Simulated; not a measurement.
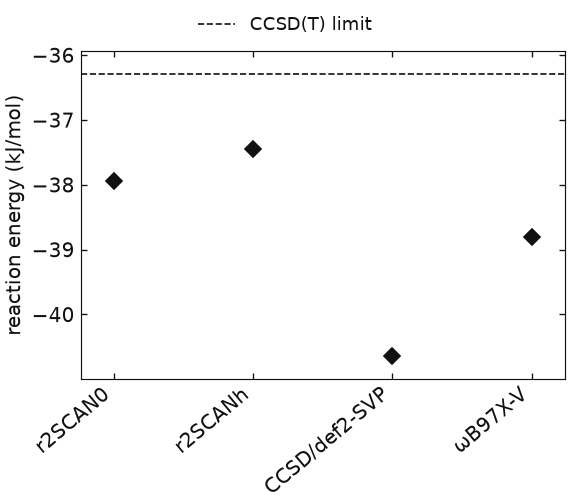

Electronic reaction energy of CH₆OSeSn (C[O][SnH2][SeH]) + CH₃Br (CBr) → CH₅BrOSn (C[O][SnH2][Br]) + CH₄Se (C[SeH]) (SMILES in brackets) at several levels (functionals in def2-TZVPP unless a basis is named), isolated molecules at PBE0-D4 triple-zeta geometries, minima by their frequencies, no zero-point or thermal terms. The line is frozen-core CCSD(T) at the basis limit (MP2 extrapolated from triple and quadruple zeta, plus CCSD(T) less MP2 in a smaller set). No dispersion term is added to r2SCAN0 and r2SCANh. The distance of CCSD/def2-SVP to the limit includes basis error. Core potentials past Kr.

What do zero-point energy and temperature add?

Zero-point change 0.8 kJ/mol; at 298.15 K and 1 bar the CCSD(T) limit plus thermal terms gives an enthalpy of reaction of −36.0 and a free energy of −38.0 kJ/mol (harmonic PBE0-D4 modes, ideal gas).

What range do the values span, the line included?

From −40.6 kJ/mol (CCSD/def2-SVP) to −36.3 kJ/mol (CCSD(T) limit).

Caveats: no scalar relativity up to krypton; outer-core shells are correlated without core-valence functions, which makes the correlated values less sure; spin-orbit coupling is left out, and with Sn it can shift these values; one conformer of each flexible molecule.
